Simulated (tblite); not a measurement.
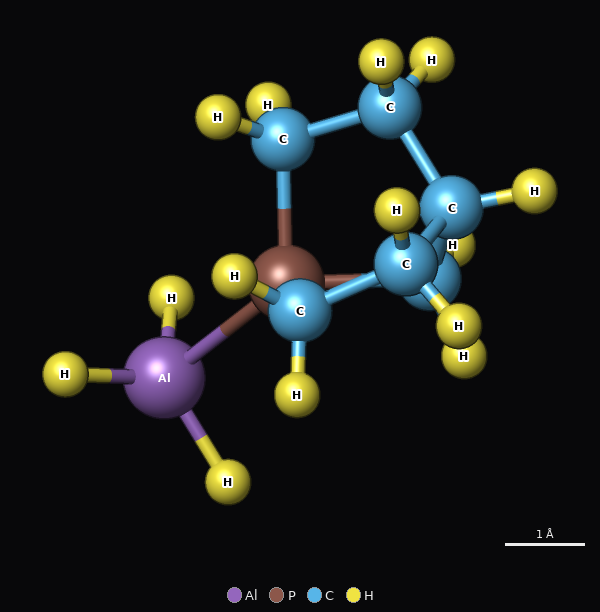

The input geometry (ball-and-stick view, seen at a tilt). Sticks mark near contacts.

# Frequency calculation of C$_{6}$H$_{14}$AlP

The run: frequency calculation of C$_{6}$H$_{14}$AlP, SMILES [AlH3-][P@+]12CC[C@H](CC1)C2. Method and program: GFN2-xTB harmonic vibrations, gas phase (tblite 0.8.0).

It belongs to a series of runs on one base structure; here: phosphine turned into its AlH3 adduct.

Input file:
```
{"job": {"kind": "ir", "xc": "GFN2-xTB", "basis": "xTB"}, "charge": 0, "multiplicity": 1}
Al     3.045257    -0.162038    -1.462687
P      0.816543    -0.026317    -0.347659
C      0.402284     1.175881     0.994867
C     -1.135748     1.250054     1.039704
C     -1.679841     0.229504     0.034174
C     -1.459794    -1.193127     0.560002
C      0.047346    -1.499264     0.462370
C     -0.778681     0.350698    -1.192203
H      2.801588    -1.555516    -2.146527
H      3.929975    -0.110605    -0.166672
H      2.903339     1.141845    -2.324978
H      0.851469     2.143424     0.763798
H      0.836907     0.828862     1.933891
H     -1.472288     2.249701     0.761976
H     -1.512467     1.040625     2.040767
H     -2.734163     0.411865    -0.185550
H     -2.026527    -1.899093    -0.048822
H     -1.815622    -1.281728     1.586573
H      0.510888    -1.658217     1.437590
H      0.245199    -2.385467    -0.143933
H     -1.007296    -0.380716    -1.967529
H     -0.778779     1.349017    -1.630000
```

The first line tells a small driver script what to run in tblite; the rest is the geometry in Å.

Hardware: 1 CPU thread, shared host.

Launched with:
```bash
OMP_NUM_THREADS=1 python <driver script> task.json out
```

What the program printed:
```
mode    cm-1     km/mol
  1     -39.7      0.69
  2     -32.7      0.53
  3      25.7      0.06
  4     100.8      0.35
  5     206.1      0.58
  6     241.5      0.10
  7     336.2      2.41
  8     337.5      1.66
  9     355.7      0.55
 10     363.9      0.31
 11     479.6      4.61
 12     546.0     44.15
 13     661.0      9.39
 14     721.9      1.34
 15     725.0    871.80
 16     739.9    170.17
 17     748.0    248.89
 18     749.0    240.48
 19     755.3     22.39
 20     796.1     16.58
 21     813.0      1.29
 22     854.3     14.53
 23     875.6      1.40
 24     888.1      0.00
 25     957.7      1.98
 26     964.7      0.44
 27     999.8      2.24
 28    1024.7      4.17
 29    1064.5      0.95
 30    1065.1      4.48
 31    1117.2      2.86
 32    1139.4      1.33
 33    1165.5      6.67
 34    1187.6      1.51
 35    1200.0      0.53
 36    1202.8      0.84
 37    1211.7      5.76
 38    1275.2      3.29
 39    1283.5      1.83
 40    1312.0      0.23
 41    1318.9      1.10
 42    1434.6      2.74
 43    1442.1      2.12
 44    1450.1      2.29
 45    1486.8      2.61
 46    1502.2      0.80
 47    1660.1     75.75
 48    1670.8    368.24
 49    1674.4    394.54
 50    2957.3      1.77
 51    2959.6     29.46
 52    2962.3      9.12
 53    2975.4     11.26
 54    2977.8     21.50
 55    2981.8      3.51
 56    2987.3     32.96
 57    2988.6     28.97
 58    2992.1     37.50
 59    2999.5     34.38
 60    3002.3     58.04
```

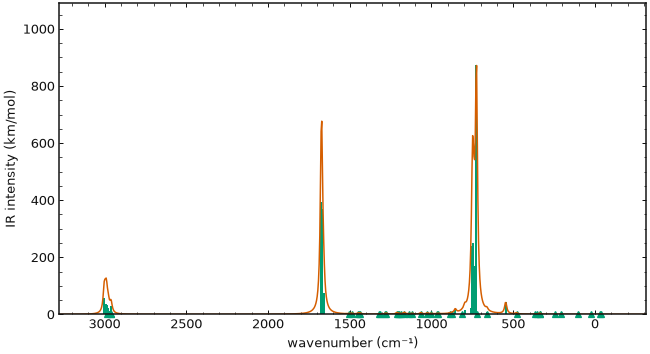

Harmonic infrared spectrum, unscaled: sticks (degenerate modes added up, dark ones marked on the axis) with a Lorentzian envelope of 16 cm⁻¹ full width, scaled to the tallest stick; imaginary modes are drawn at negative wavenumbers. 60 modes from 40i to 3002 cm⁻¹, 2 imaginary beyond 8i (40i, 33i cm⁻¹): not a minimum. The strongest line is at 725 cm⁻¹ (872 km/mol).

Summary:

| quantity | value |
| --- | --- |
| outcome | converged |
| total energy | −642.4894 eV |
| zero-point energy | 109.9560 kcal/mol |
| wall time | 1.7 s |
| peak memory | 0.18 GiB |

Hardware: one thread of Arm Neoverse N1. The machine was shared with other jobs.
